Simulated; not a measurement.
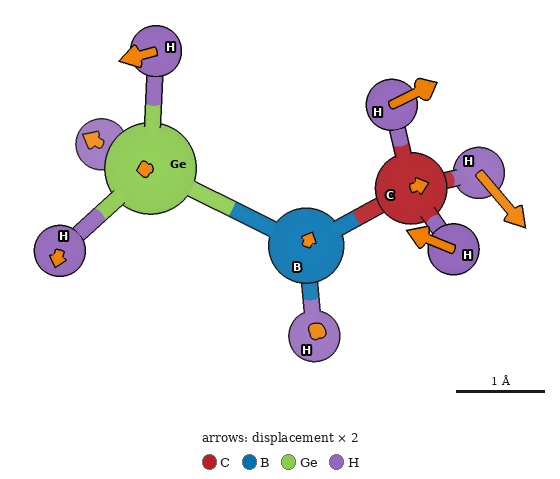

A relaxation of CH7BGe (coarse preliminary run). The starting structure is drawn; orange arrows show the displacements, 2 times their true length. The two geometries are superimposed by the best rigid fit.

The picture is a ball-and-stick view, seen at a tilt.

The start comes from a force field.

The calculation used RKS PBE-D4/def2-SVP.

Input
```yaml
crystal:
  periodic: [false, false, false]
  atoms:
    - {symbol: C, position_ang: [-1.101000, 0.867100, -0.547300]}
    - {symbol: B, position_ang: [0.048800, -0.110200, -0.746700]}
    - {symbol: Ge, position_ang: [1.013300, -0.828200, 0.843700]}
    - {symbol: H, position_ang: [-1.999100, 0.484600, -0.993200]}
    - {symbol: H, position_ang: [-0.910500, 1.852800, -1.101900]}
    - {symbol: H, position_ang: [-1.311100, 1.136700, 0.517300]}
    - {symbol: H, position_ang: [0.397200, -0.445500, -1.827400]}
    - {symbol: H, position_ang: [0.956700, -2.357000, 0.881900]}
    - {symbol: H, position_ang: [0.445000, -0.217500, 2.196800]}
    - {symbol: H, position_ang: [2.543800, -0.434100, 0.779600]}
basis:
  gaussian: {orbitals: def2-SVP}
hamiltonian: {xc: pbe, dispersion: d4}
relax: {f_tol: 0.03, max_steps: 200}
```

**Atoms of which element are displaced furthest, and by how much?**

Hydrogen: up to 0.44 Å, against 0.12 Å for carbon.

**What did the optimiser do to the structure, and how much energy did it gain?**

The atom that moves furthest after the best rigid fit is H4 (0.44 Å). By element the largest moves are H 0.44 Å, C 0.12 Å, Ge 0.11 Å, B 0.10 Å. Some distances before and after: B2–Ge3 1.994 → 2.073 Å, B2–H7 1.184 → 1.221 Å, C1–H4 1.073 → 1.110 Å, C1–B2 1.522 → 1.556 Å. Bond angles that change, for instance: B2–C1–H5 111.3° → 102.1°, C1–B2–Ge3 119.5° → 124.1°, B2–C1–H4 110.4° → 114.6°. Among other motions, groups turn about C1–B2 by about 25°. The energy falls by 0.185 eV in 12 accepted moves (13 points after the start). Largest force component: 2.1 eV/Å at the start, 0.023 eV/Å at the end. The line search rejected the trial step at point 9 of the run, counted from 0. The run took about 40 core-seconds on a shared host.
